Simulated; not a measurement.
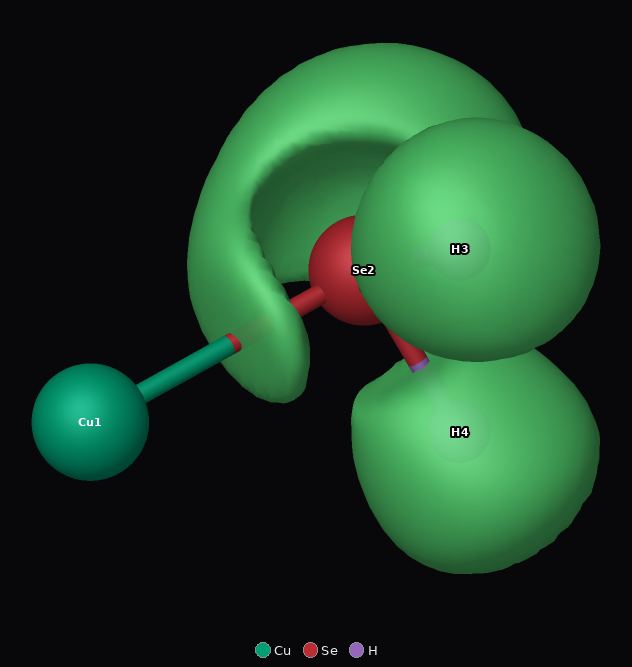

CuH₂Se (charge +1). Isosurface of the electron localisation function at 0.75 (green), seen at an oblique angle. Core shells and regions of very low density are left out.

Geometry: rigid move from PBE0-D4/def2-TZVP.

Computed with an electronic-structure code, RKS PBE0-D4/def2-TZVPPD.

Q: Describe the localisation domains.

A: The ELF exceeds this value in two regions around hydrogen nuclei and one lobe on Se, pointing away from the bonds (lone pairs).

Values along some short contacts:
Cu–Se (2.61 Å): the ELF peaks at about 0.85 between the atoms. Se–H (1.48 Å): the ELF climbs to about 1 towards the hydrogen, as it does in any bond to H.

The PBE0-D4/def2-TZVPPD run behind this (4 atoms in its input) needed 2.3 s on 2 threads of Intel Xeon Platinum 8488C. The host was shared, so the time is rough. The program was a development build.
